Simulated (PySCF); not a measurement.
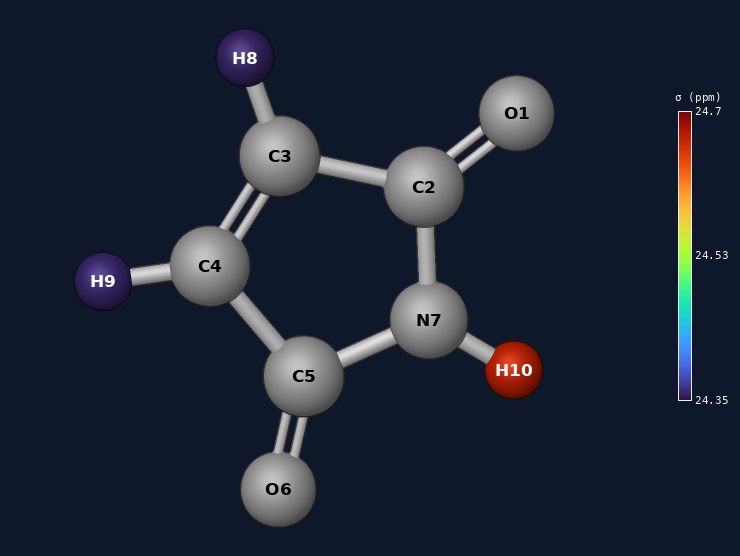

Atoms are coloured by their isotropic NMR shieldings (H only, the others grey). The computed structure is the end point of a PBE0-D3(BJ)/def2-SVP optimisation. No frequency run is at hand to confirm it as a minimum. Method: GIAO PBE0/pcSseg-1 NMR shielding, non-relativistic, IEF-PCM dimethylsulfoxide (PySCF 2.14.0).

Give the isotropic NMR shieldings of the H atoms atom by atom.

```tsv
atom	σ (ppm)
H8	24.36
H9	24.36
H10	24.67
```

The PBE0/pcSseg-1 NMR shielding run behind this (10 atoms in its input) took 8.9 s of wall time on one thread (processor not recorded).
